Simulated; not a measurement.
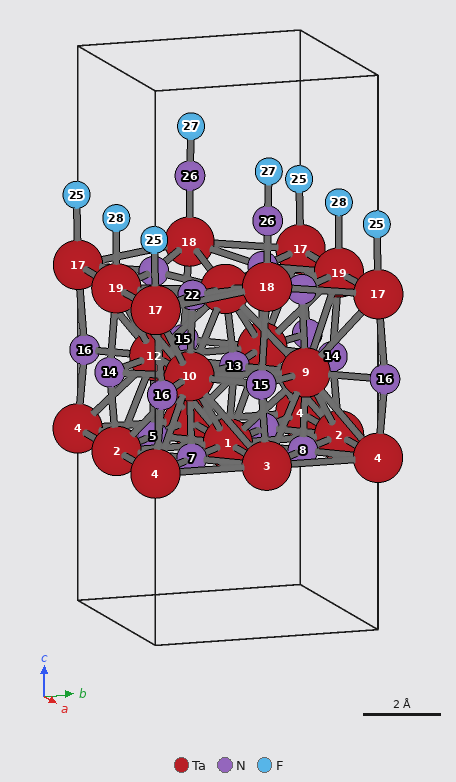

Figure 1. The structure (ball-and-stick view of the cell of the calculation, with the vacuum cut short, seen slightly off an axis; atoms are numbered from 1 in the order of the input).

# Run report: Ta₁₂N₁₃F₃, single-point calculation (part 1 of 2)

System: Ta₁₂N₁₃F₃ (slab, 28 atoms in the cell).
Method: DFT PBE+D3(BJ), scalar-relativistic, plane waves, PAW, no spin polarisation.

The structure derives from an entry of the Crystallography Open Database. It belongs to a series of runs on one base structure; here: the whole at its places in the relaxed adsorbed structure. Figures and captions count atoms from 1; the log counts them from 0 in places.

The input:
```yaml
crystal:
  lattice:
    - [6.2014901218, 0.0, 0.0]
    - [0.0, 6.2014901218, 0.0]
    - [0.0, 0.0, 24.5364157186]
  atoms:
    - { symbol: Ta, position: [0.5, 0.5, 0.3260459919] }
    - { symbol: Ta, position: [0.5, 0.0, 0.3260459919] }
    - { symbol: Ta, position: [0.0, 0.5, 0.3260459919] }
    - { symbol: Ta, position: [0.0, 0.0, 0.3260459919] }
    - { symbol: "N", position: [0.25, 0.25, 0.3260459919] }
    - { symbol: "N", position: [0.25, 0.75, 0.3260459919] }
    - { symbol: "N", position: [0.75, 0.25, 0.3260459919] }
    - { symbol: "N", position: [0.75, 0.75, 0.3260459919] }
    - { symbol: Ta, position: [0.7804350063, 0.751420161, 0.4129088382] }
    - { symbol: Ta, position: [0.7225663782, 0.2503622063, 0.414506553] }
    - { symbol: Ta, position: [0.2178720616, 0.753031183, 0.4126908527] }
    - { symbol: Ta, position: [0.2748340194, 0.2484257716, 0.4147671744] }
    - { symbol: "N", position: [0.4974619114, 0.5306775356, 0.4099840917] }
    - { symbol: "N", position: [0.4999618476, -0.0303843808, 0.4127841343] }
    - { symbol: "N", position: [-0.0005021939, 0.4754016311, 0.4153127554] }
    - { symbol: "N", position: [-0.0030007815, 0.0322746629, 0.4116309686] }
    - { symbol: Ta, position: [0.0012392411, 0.0009608267, 0.5051888496] }
    - { symbol: Ta, position: [-0.0020007681, 0.5026644168, 0.5218347295] }
    - { symbol: Ta, position: [0.4958771905, 0.000609509, 0.503990373] }
    - { symbol: Ta, position: [0.4972375802, 0.4894253034, 0.4949408907] }
    - { symbol: "N", position: [0.7470116703, 0.745635288, 0.5025113165] }
    - { symbol: "N", position: [0.7513959092, 0.2542299749, 0.5048125559] }
    - { symbol: "N", position: [0.2494139348, 0.7442917564, 0.5030618251] }
    - { symbol: "N", position: [0.244499956, 0.256489409, 0.5057547839] }
    - { symbol: F, position: [0.9986875785, -0.0048338641, 0.581846877] }
    - { symbol: "N", position: [0.9959990863, -0.494306676, 0.5938491191] }
    - { symbol: F, position: [0.9949057299, -0.4888278221, 0.6478290184] }
    - { symbol: F, position: [0.4977081028, -0.0003901786, 0.5809589545] }
basis:
  ecutwfc: 420
kpoints:
  mp_grid: { grid: [3, 3, 1] }
hamiltonian:
  xc: pbe
  dispersion: d3bj
scf:
  occupations: { method: gaussian, width: 0.1 }
output:
  forces: true
  eigenvalues: true
  write_density: true
  volumetric_format: npy
efield:
  axis: 3
  dipole_correction: true
  ramp_width: 0.04
```

Command:
```bash
dft run input.yaml --threads 4 --pin off --max-ram 10240MiB --backend cpu --events-out ev --progress --plain --runs-dir out
```

The program's output:
```
Engine: dft, aarch64-unknown-linux-gnu
Pseudopotentials: kind: paw
Pseudopotential: Ta, paw, valence charge 13, recommended cutoff 420 eV (normal), Ta.paw
Pseudopotential: N, paw, valence charge 5, recommended cutoff 420 eV (normal), N.paw
Pseudopotential: F, paw, valence charge 7, recommended cutoff 420 eV (normal), F.paw
Functional definition: PBE
  parameter kappa = 0.804
  parameter beta = 0.06672455060314922
  exchange = pbe_x(kappa = kappa, mu = beta*pi^2/3)
  correlation = pbe_c(beta = beta)
Crystal: 28 atoms, lattice volume = 943.633 Å³
Basis set: ecut = 420 eV, 18455 PW (Γ), exchange–correlation on 90×90×360 points (8 copies of the dense FFT grid, shifted against one another)
Bands: 149, of which v1, the nominal top of the filled ones, is band 121 counted from 1 (120 counted from 0)
Symmetry: 1 space group operations
Space group: P1 (ITA 1), of the structure as read, at distance tolerance 9.8e-5 Å
k-points: 5 of 9 (time reversal used)
Non-local potential: Ta, projectors of the file, l = 0: 3, l = 1: 2, l = 2: 2, l = 3: 1
Non-local potential: N, projectors of the file, l = 0: 2, l = 1: 2, l = 2: 1
Non-local potential: F, projectors of the file, l = 0: 2, l = 1: 2, l = 2: 1
PAW form: soft (Blöchl's): semilocal exchange-correlation on the pseudo side does not see the compensation charge
PAW one-centre angular grid: Ta, 590 points (default); XC on 64 Gauss nodes
PAW one-centre angular grid: N, 110 points (default); XC on 64 Gauss nodes
PAW one-centre angular grid: F, 110 points (default); XC on 64 Gauss nodes
Initial density: superposition of atomic densities (neutral atoms: chi_scale 0, normalization atom), corrected by the library's trained network
Initial wavefunctions: pseudopotential atomic-orbital guess
Functional: x = pbe(κ = 0.804, μ = 0.2195149727645171), c = pbe(β = 0.06672455060314922)
SCF iter   1: F=—  HF=-126628.023545 eV  |F-HF|=—  |Δ(HF+E_count)|=         —  Δρ=9.03e-3  dr2=3.48e0  ethr=1.77e-3  p=-0.334 e·Å  D=-6.40e-2 V/Å  ΔV_dip=1.57 eV  dr2_dipole=3.34e-1  V_vac-E_F(+/−)=5.06/3.49 eV  ⟨swp⟩=8.8  Hψ=3841  notcnv=0
efield: sawtooth ramp at fractional position 0.9669 (placed from the atoms, in the widest stretch of the axis that holds none; the zero of the levels goes with the place), width 0.0400; the density the first Hamiltonian is built on has a dipole p = -0.334 e·Å; the dipole correction subtracts the counter field D = -6.40e-2 V/Å, which shifts the + side's vacuum level by +1.57 eV against the − side's; the planar-averaged density in the ramp window peaks in size at 6.6e-6 e/Å³
preconditioner: auto → LDOS  [metal: Δε(μ)=0.027 eV  Ē_g=9.024 eV  σ=0.100 eV  W_gap=0.15  n_scr=156 (ndim 8)  ℏωp=14.3 eV  f_vac=0.622  D(μ)=13.70/eV (n_scr^D=68)  β→1.0]
SCF iter   2: F=—  HF=-126627.699016 eV  |F-HF|=—  |Δ(HF+E_count)|=   3.25e-1  Δρ=5.41e-3  dr2=5.89e-1  ethr=1.44e-3  p=-0.566 e·Å  D=-1.09e-1 V/Å  ΔV_dip=2.66 eV  dr2_dipole=1.27e-1  V_vac-E_F(+/−)=6.01/3.35 eV  ⟨swp⟩=2.8  Hψ=969  notcnv=0  defer=94
SCF iter   3: F=—  HF=-126627.673743 eV  |F-HF|=—  |Δ(HF+E_count)|=   2.53e-2  Δρ=3.47e-3  dr2=1.88e-1  ethr=2.43e-4  p=-0.482 e·Å  D=-9.25e-2 V/Å  ΔV_dip=2.27 eV  dr2_dipole=1.77e-3  V_vac-E_F(+/−)=5.65/3.38 eV  ⟨swp⟩=3.0  Hψ=1304  notcnv=0  defer=94
SCF iter   4: F=—  HF=-126627.648577 eV  |F-HF|=—  |Δ(HF+E_count)|=   2.52e-2  Δρ=6.72e-4  dr2=1.67e-2  ethr=7.75e-5  p=-0.499 e·Å  D=-9.58e-2 V/Å  ΔV_dip=2.35 eV  dr2_dipole=3.74e-4  V_vac-E_F(+/−)=5.72/3.37 eV  ⟨swp⟩=2.4  Hψ=1232  notcnv=0  defer=82
SCF iter   5: F=—  HF=-126627.647739 eV  |F-HF|=—  |Δ(HF+E_count)|=   8.38e-4  Δρ=2.97e-4  dr2=3.90e-3  ethr=6.91e-6  p=-0.502 e·Å  D=-9.62e-2 V/Å  ΔV_dip=2.36 eV  dr2_dipole=6.84e-4  V_vac-E_F(+/−)=5.73/3.37 eV  ⟨swp⟩=2.2  Hψ=970  notcnv=0  defer=82
SCF iter   6: F=—  HF=-126627.647576 eV  |F-HF|=—  |Δ(HF+E_count)|=   1.63e-4  Δρ=1.26e-4  dr2=6.27e-4  ethr=1.61e-6  p=-0.501 e·Å  D=-9.61e-2 V/Å  ΔV_dip=2.36 eV  dr2_dipole=1.35e-4  V_vac-E_F(+/−)=5.72/3.37 eV  ⟨swp⟩=2.2  Hψ=1031  notcnv=0  defer=82
SCF iter   7: F=—  HF=-126627.647563 eV  |F-HF|=—  |Δ(HF+E_count)|=   1.31e-5  Δρ=6.58e-5  dr2=1.07e-4  ethr=2.59e-7  p=-0.500 e·Å  D=-9.59e-2 V/Å  ΔV_dip=2.35 eV  dr2_dipole=1.22e-5  V_vac-E_F(+/−)=5.72/3.37 eV  ⟨swp⟩=2.0  Hψ=1031  notcnv=0  defer=82
SCF iter   8: F=—  HF=-126627.647591 eV  |F-HF|=—  |Δ(HF+E_count)|=   2.77e-5  Δρ=2.85e-5  dr2=2.02e-5  ethr=4.41e-8  p=-0.500 e·Å  D=-9.59e-2 V/Å  ΔV_dip=2.35 eV  dr2_dipole=3.32e-9  V_vac-E_F(+/−)=5.72/3.37 eV  ⟨swp⟩=3.0  Hψ=1220  notcnv=0  defer=82
SCF iter   9: F=—  HF=-126627.647100 eV  |F-HF|=—  |Δ(HF+E_count)|=   4.91e-4  Δρ=1.54e-5  dr2=6.95e-6  ethr=8.36e-9  p=-0.500 e·Å  D=-9.59e-2 V/Å  ΔV_dip=2.35 eV  dr2_dipole=8.13e-8  V_vac-E_F(+/−)=5.72/3.37 eV  ⟨swp⟩=2.0  Hψ=1222  notcnv=0  defer=82
SCF iter  10: F=—  HF=-126627.647100 eV  |F-HF|=—  |Δ(HF+E_count)|=   5.15e-7  Δρ=8.77e-6  dr2=2.68e-6  ethr=2.87e-9  p=-0.500 e·Å  D=-9.59e-2 V/Å  ΔV_dip=2.35 eV  dr2_dipole=4.32e-7  V_vac-E_F(+/−)=5.72/3.37 eV  ⟨swp⟩=2.6  Hψ=961  notcnv=0  defer=82
SCF iter  11: F=—  HF=-126627.647100 eV  |F-HF|=—  |Δ(HF+E_count)|=   2.18e-7  Δρ=4.65e-6  dr2=7.12e-7  ethr=1.11e-9  p=-0.500 e·Å  D=-9.59e-2 V/Å  ΔV_dip=2.35 eV  dr2_dipole=4.88e-8  V_vac-E_F(+/−)=5.72/3.37 eV  ⟨swp⟩=2.0  Hψ=1030  notcnv=0  defer=82
SCF iter  12: F=—  HF=-126627.647100 eV  |F-HF|=—  |Δ(HF+E_count)|=   6.51e-8  Δρ=2.39e-6  dr2=1.07e-7  ethr=2.94e-10  p=-0.500 e·Å  D=-9.59e-2 V/Å  ΔV_dip=2.35 eV  dr2_dipole=4.23e-9  V_vac-E_F(+/−)=5.72/3.37 eV  ⟨swp⟩=2.2  Hψ=1036  notcnv=0  defer=82
SCF iter  13: F=-126627.647100 eV  HF=-126627.647100 eV  |F-HF|=2.89e-8  |Δ(HF+E_count)|=   8.39e-8  Δρ=1.28e-6  dr2=5.56e-8  ethr=4.13e-11  p=-0.500 e·Å  D=-9.59e-2 V/Å  ΔV_dip=2.35 eV  dr2_dipole=2.43e-9  V_vac-E_F(+/−)=5.72/3.37 eV  ⟨swp⟩=19.8  Hψ=4274  notcnv=0
SCF 1 converged in 13 iterations: F = -126627.647100 eV  dr2 = 5.56e-8
  greatest PAW one-centre occupation: 1.000 electrons in one spin orbital (limit 2), on the Ta atom at site 17 (counted from 0), in its partial waves of l = 0
```

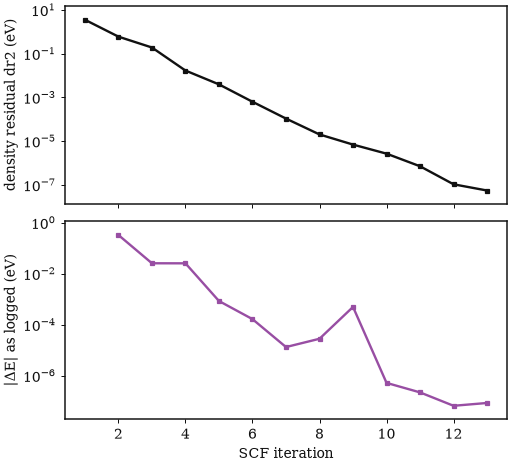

Figure 2. Convergence of the self-consistent field: density residual dr2 and size of the energy change against the SCF iteration. The residual falls at every step.

```
SCF converged after 13 iterations
Free energy (F): -126627.647100 eV
Harris-Foulkes:  -126627.647100 eV  (|F-HF|=2.89e-8)
Internal energy: -126627.548968 eV  (E = F + TS)
E sigma→0 (E₀):  -126627.598034 eV
Entropy (-TS):   -0.098132 eV (-3.505 meV/atom)
Fermi energy:    2.746684 eV
Dipole field:    D = -0.095886 V/Å  (p = -0.500033 e·Å, saw-weighted, corrected)
Work function:   Φ+ = 5.7183 eV   Φ− = 3.3656 eV
Levels:          The Fermi level and band energies are counted from a zero that moves with the ramp; work functions are not
--- Per-component energies (eV) ---
  E_band       = -4723.086460
  E_kinetic    = 6711.483154
  E_local      = -274439.810463  (includes V_loc(G=0)·N_el)
  E_nonlocal   = 985.181157
  E_hartree    = 133800.327645
  E_xc         = -3640.932785
  E_vxc        = -3747.258680  (∫ρ·V_xc dr)
  E_paw        = -103015.828469  (= ΣΔE_a)
  E_vpaw       = -1803.898267  (= ΣTr[D̂ρ^β])
  E_aug_tail   = 0.009036  (compensation charges beyond the density's cutoff)
  E_efield     = 0.023973  (sawtooth field / dipole correction)
  E_vefield    = -29.454668  (∫n·V_field dr)
  E_ewald      = 112979.780664
  E_disp       = -7.782880  (pairwise vdW)
  E_smearing   = -0.098132  (= −TS)
  E_closure    = 0.000000  (closes the sum)
  Σ components = -126627.647100   (vs F -126627.647100, Δ=0.00e0)
--- Forces (eV/Å), atoms counted from 1 ---
  atom   1  Ta     0.08543212    -0.15651433     2.04640663
  atom   2  Ta     0.04777516     0.10741893     2.69917145
  atom   3  Ta    -0.03713000     0.27127104     2.03162176
  atom   4  Ta     0.01369676    -0.33838092     1.99815755
  atom   5  N     -0.15492273     0.16349195    -1.90037875
  atom   6  N      0.09838831    -0.13425369    -2.44506434
  atom   7  N      0.09606472     0.16471710    -1.94973564
  atom   8  N     -0.15597405    -0.07796652    -2.47329479
  atom   9  Ta    -0.01135160    -0.00125756    -0.00185105
  atom  10  Ta    -0.01045365    -0.00216487    -0.00538977
  atom  11  Ta     0.00509337    -0.00197626     0.00974268
  atom  12  Ta    -0.00556841     0.00605333    -0.00131895
  atom  13  N     -0.00128457    -0.00049624    -0.00252977
  atom  14  N      0.00740306     0.00415038    -0.00070625
  atom  15  N      0.00803359    -0.00090144     0.00285935
  atom  16  N      0.00488502    -0.00247605     0.00696511
  atom  17  Ta    -0.01009126    -0.00244280    -0.00219761
  atom  18  Ta    -0.00096277     0.00489475    -0.00211699
  atom  19  Ta    -0.00033219     0.00992036     0.00087270
  atom  20  Ta     0.01225739     0.00063635    -0.00662978
  atom  21  N     -0.00396121    -0.00288387    -0.00789025
  atom  22  N      0.00152855    -0.00043972     0.00070651
  atom  23  N      0.00020980     0.00196576    -0.00094184
  atom  24  N      0.00966235    -0.00591252     0.00551317
  atom  25  F      0.00274287     0.00337769     0.00101426
  atom  26  N      0.00175427    -0.00985567     0.02065108
  atom  27  F     -0.00164608     0.00158784    -0.01943791
  atom  28  F     -0.00123999    -0.00154466    -0.00407150
  max |Σ_I F_I| component: 1.27e-4 eV/Å
--- Band table (eV; the first three rows and the last of 5) ---
```

Time and hardware: the PBE+D3(BJ) single point behind this (28 atoms in its input) needed 38 s of wall time on 4 threads of Arm Neoverse V1, with a peak memory of 2.6 GiB. The host was shared with other jobs. The program was a development build.
